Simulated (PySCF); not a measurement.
**ICl (iodine monochloride) at BHLYP/def2-TZVP (core potential)**

What is the vertical ionisation energy of ICl (iodine monochloride) at BHLYP/def2-TZVP (core potential)? The job is set up through a Python script.

The results are computed with PySCF 2.14.0.

2 further runs of the same task are left out: 2 set aside as unsound or not needed. Runs told in other sessions of the task aren't counted.

## (1) The molecule

ICl: 2 atoms, total charge 0, spin state singlet. As SMILES, `ClI`. Geometry: relaxed at GFN2-xTB.

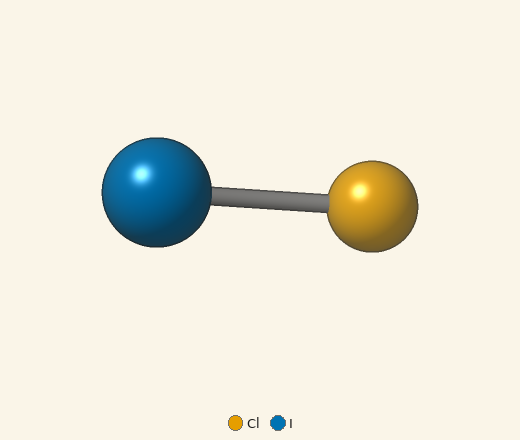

The structure, seen from a chosen angle (chlorine amber, iodine blue).

## (2) The energy at BHLYP/def2-TZVP (core potential)

Contents of input.xyz:

```xyz
2
ClI
Cl     0.000000     0.000000     0.000000
I      0.000000     0.000000     2.306520
```

Contents of calc.py:

```python
# iodine monochloride
from pyscf import gto, dft

molecule = gto.M(
    atom='input.xyz',
    verbose=4,
    max_memory=1860,
    ecp={'I': 'def2-svp'},
    basis='def2-tzvp',
)

mf = dft.RKS(molecule, xc='bhandhlyp')
mf.conv_tol = 1e-10
mf.grids.level = 5
mf.kernel()
if not mf.converged:
    mf = mf.newton().run(mf.mo_coeff, mf.mo_occ)

energy = mf.e_tot
print('E = %.10f Eh' % energy)
```

Started as:

```console
$ OMP_NUM_THREADS=1 python calc.py
```

The program printed:

```text
PySCF version 2.14.0

[INPUT] num. atoms = 2
[INPUT] num. electrons = 42
[INPUT] charge = 0
[INPUT] spin (= nelec alpha-beta = 2S) = 0
[INPUT] symmetry False subgroup None
[INPUT] Mole.unit = angstrom
[INPUT] Symbol           X                Y                Z      unit          X                Y                Z       unit  Magmom
[INPUT]  1 Cl     0.000000000000   0.000000000000   0.000000000000 AA    0.000000000000   0.000000000000   0.000000000000 Bohr   0.0
[INPUT]  2 I      0.000000000000   0.000000000000   2.306520000000 AA    0.000000000000   0.000000000000   4.358691100832 Bohr   0.0

nuclear repulsion = 97.5063362299048
number of shells = 29
number of NR pGTOs = 158
number of NR cGTOs = 87
basis = def2-tzvp
ecp = {'I': 'def2-svp'}

[... 57 lines left out ...]
converged SCF energy = -757.86652893143
E = -757.8665289314 Eh
```

It took 8.1 s on 1 thread of Arm Neoverse V1, shared host; peak memory 0.4 GiB.

## (3) The doublet cation, same level

Contents of run.py:

```python
from pyscf import gto, dft

mol = gto.M(
    atom=[
    ('Cl', (0.000000, 0.000000, 0.000000)),
    ('I', (0.000000, 0.000000, 2.306520)),
],
    charge=1,
    ecp={'I': 'def2-svp'},
    verbose=3,
    max_memory=1860,
    basis='def2-tzvp',
    spin=1,
)

mf = dft.UKS(mol)
mf.xc = 'bhandhlyp'
mf.conv_tol = 1e-10
mf.grids.level = 5
mf.kernel()
if not mf.converged:
    mf = mf.newton().run(mf.mo_coeff, mf.mo_occ)

e_final = mf.e_tot
print('Final energy', e_final)
```

Started as:

```console
$ OMP_NUM_THREADS=1 python run.py
```

The program printed:

```text
WARN: HOMO -0.737316985188417 >= LUMO -0.737316985188382

converged SCF energy = -757.489900982327  <S^2> = 0.75591674  2S+1 = 2.005908
Final energy -757.4899009823265
```

It took 18 s on 1 thread of Arm Neoverse V1, shared host; peak memory 0.41 GiB.

## (4) Results

At BHLYP/def2-TZVP (core potential):

| quantity | value |
| --- | --- |
| singlet ICl: total energy | -757.86653 Eh |
| singlet ICl: dipole moment | 1.22 D |
| singlet ICl: HOMO energy | -8.83 eV |
| singlet ICl: LUMO energy | -2.40 eV |
| singlet ICl: HOMO–LUMO gap | 6.43 eV |
| doublet cation: total energy | -757.48990 Eh |
| doublet cation: HOMO energy (highest over α and β) | -15.80 eV |
| doublet cation: LUMO energy (lowest over α and β) | -11.69 eV |
| doublet cation: ⟨S²⟩ | 0.756 |
| vertical ionisation energy (to the doublet cation) | 10.249 eV |

What this shows: The vertical ionisation energy comes to 10.25 eV (236 kcal/mol). −ε(HOMO) before ionisation, 8.83 eV, is 1.41 eV below this ionisation energy.
